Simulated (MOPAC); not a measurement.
# PM7 run of SiH2SeF2 (SMILES F[SiH](F)[SeH])

Aim: the vertical ionisation energy of SiH2SeF2 at PM7, from 2 runs. 

Program for the calculation: MOPAC 23.2.5.

6 further runs of the same task are left out: 6 set aside as unsound or not needed.

## 1. The system as given

The species is SiH2SeF2 (6 atoms), meant as a singlet with charge 0. SMILES: `F[SiH](F)[SeH]`. Geometry: optimised at PM7. This is one conformer, not always the lowest.

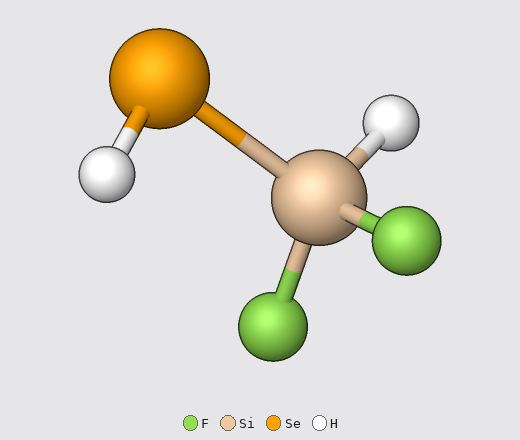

Viewed from a chosen angle; fluorine green, silicon light orange, selenium orange, hydrogen white.

## 2. Vibrational wavenumbers at PM7

Contents of f2h2sesi.mop:

```
PM7 FORCE THERMO(298,398,100) AUX(PRECISION=6) T=10M THREADS=1
F2H2SeSi

F -0.249584 1 -1.644411 1 0.403366 1
Si 0.458713 1 -0.292947 1 0.023113 1
F 0.615353 1 -0.387280 1 -1.538714 1
Se -0.715485 1 1.464675 1 0.638086 1
H 1.766887 1 -0.187065 1 0.674237 1
H -1.922069 1 1.098982 1 -0.136716 1
```

Launch:

```console
$ mopac f2h2sesi.mop
```

f2h2sesi.out:

```text
MOPAC v23.2.5
PM7 CALCULATION RESULTS
[...]
           Empirical Formula: H2 F2 Si Se  =     6 atoms
      MOLECULAR POINT GROUP   :   Cs
[...]
 DIPOLE           X         Y         Z       TOTAL
 POINT-CHG.     2.716    -3.445     1.253     4.562
 HYBRID        -1.548     1.965     0.184     2.508
 SUM            1.167    -1.480     1.437     2.370
          GRADIENT NORM =   0.00971
[...]
          ZERO POINT ENERGY      14.049 KCAL/MOL
[...]
 FREQUENCY           156.81         Si2 -- Se4         +27.2% (124.9%)      0.0%
[...]
 FREQUENCY           184.62         Si2 -- Se4         +26.7% (106.8%)      0.0%
[...]
 FREQUENCY           886.22         F 1 -- Si2         +38.2% ( 76.6%)     78.2%
[...]
 FREQUENCY           927.68         F 1 -- Si2         +36.9% ( 78.3%)     86.4%
[...]
 FREQUENCY          2272.14         Se4 -- H 6         +99.9% ( 99.9%)     99.9%
[...]
 FREQUENCY          2309.77         Si2 -- H 5         +99.4% ( 99.9%)    100.0%
[...]
   TEMP. (K)   PARTITION FUNCTION   H.O.F.    ENTHALPY  HEAT CAPACITY ENTROPY
                                   KCAL/MOL   CAL/MOLE    CAL/K/MOL  CAL/K/MOL
 298.00  VIB.     0.8889D+01                  1826.7374    12.0349    10.4718
         ROT.     0.1826D+06                   888.2803     2.9808    27.0558
         INT.     0.1623D+07                  2715.0177    15.0157    37.5275
         TRA.     0.1724D+28                  1480.4672     4.9680    40.8653
         TOT.                     -234.348    4195.4849    19.9838    78.3929
 298.00  VIB.     0.8889D+01                  1826.7374    12.0349    10.4718
         ROT.     0.1826D+06                   888.2803     2.9808    27.0558
[...]
           FORCE CONSTANT IN CARTESIAN COORDINATES (Millidynes/A)
    ATOM   CHEMICAL       X               Y               Z
   NUMBER   SYMBOL  FORCE CONSTANT  FORCE CONSTANT  FORCE CONSTANT
      1       F        5.612971        0.329082        0.308749
      2      Si        6.661896        6.603957        4.469347
      3       F        0.611578        5.330472        0.308752
      4      Se        1.335078        2.050822        3.161325
      5       H        0.675244        0.888080        2.102964
      6       H        0.652278        1.038972        1.624263
[...]
 * JOB ENDED NORMALLY *
[...]
```

It took 0.1 s on 1 thread of Arm Neoverse V1, shared host.

## 3. The doublet cation: the energy at PM7

Contents of run.mop:

```
PM7 CHARGE=1 1SCF UHF DISP DOUBLET AUX(PRECISION=6) T=10M THREADS=1
F2H2SeSi charge 1

F -0.249584 1 -1.644411 1 0.403366 1
Si 0.458713 1 -0.292947 1 0.023113 1
F 0.615353 1 -0.387280 1 -1.538714 1
Se -0.715485 1 1.464675 1 0.638086 1
H 1.766887 1 -0.187065 1 0.674237 1
H -1.922069 1 1.098982 1 -0.136716 1
```

Launch:

```console
$ mopac run.mop
```

run.out:

```text
MOPAC v23.2.5
PM7 CALCULATION RESULTS
[...]
           Empirical Formula: H2 F2 Si Se  =     6 atoms
      MOLECULAR POINT GROUP   :   Cs
[...]
     SCF FIELD WAS ACHIEVED
[...]
                              SUM =        -29.57968 KCAL/MOL = FINAL HEAT OF FORMATION
          TOTAL ENERGY            =      -1215.80109 EV
          ELECTRONIC ENERGY       =      -2563.36533 EV
          CORE-CORE REPULSION     =       1347.56424 EV
          COSMO AREA              =        113.86 SQUARE ANGSTROMS
          COSMO VOLUME            =        103.24 CUBIC ANGSTROMS
          IONIZATION POTENTIAL    =         14.499062 EV
          ALPHA SOMO LUMO (EV)    =        -14.499 -6.217
          BETA  SOMO LUMO (EV)    =        -15.817 -8.798
          NO. OF ALPHA ELECTRONS  =         13
          NO. OF BETA  ELECTRONS  =         12
          MOLECULAR WEIGHT        =        147.0581         POINT GROUP:  Cs
[...]
                             CARTESIAN COORDINATES
   1    F       -0.249584000    -1.644411000     0.403366000
   2   Si        0.458713000    -0.292947000     0.023113000
   3    F        0.615353000    -0.387280000    -1.538714000
   4   Se       -0.715485000     1.464675000     0.638086000
   5    H        1.766887000    -0.187065000     0.674237000
   6    H       -1.922069000     1.098982000    -0.136716000
           Empirical Formula: H2 F2 Si Se  =     6 atoms
      MOLECULAR POINT GROUP   :   Cs
[...]
              NET ATOMIC CHARGES AND DIPOLE CONTRIBUTIONS
  ATOM NO.   TYPE          CHARGE      No. of ELECS.   s-Pop       p-Pop       d-Pop
    1          F          -0.280583        7.2806     1.92280     5.35778
    2         Si           0.378085        3.6219     0.84876     2.49284     0.28032
    3          F          -0.280586        7.2806     1.92280     5.35778
    4         Se           0.974888        5.0251     1.92699     3.09812
    5          H           0.135603        0.8644     0.86440
    6          H           0.072593        0.9274     0.92741
 DIPOLE           X         Y         Z       TOTAL
 POINT-CHG.    -1.327     7.048     3.971     8.198
 HYBRID        -0.921    -1.746    -1.540     2.504
 SUM           -2.248     5.302     2.431     6.251
[...]
                    (S**2)  =    0.751402
[...]
 * JOB ENDED NORMALLY *
[...]
```

It took 0.04 s on 1 thread of Arm Neoverse V1, shared host.

## 4. Outcome

At PM7:

```
                                          quantity            value
                     run 2, PM7: heat of formation  -234.3 kcal/mol
            run 2, PM7: lowest harmonic wavenumber         157 cm⁻¹
           run 2, PM7: highest harmonic wavenumber        2310 cm⁻¹
                     run 2, PM7: zero-point energy      58.8 kJ/mol
                      doublet cation: total energy     -44.67987 Eh
        doublet cation: HOMO energy (over α and β)        -14.50 eV
        doublet cation: LUMO energy (over α and β)         -8.80 eV
                 doublet cation: dispersion energy     -0.28 kJ/mol
                 doublet cation: heat of formation   -29.6 kcal/mol
                              doublet cation: ⟨S²⟩            0.751
vertical ionisation energy (to the doublet cation)         8.880 eV
```

In words: Removing an electron at fixed nuclei costs 8.88 eV (857 kJ/mol). All 12 modes (run 2, PM7) are real, so the shape is a minimum at this level.
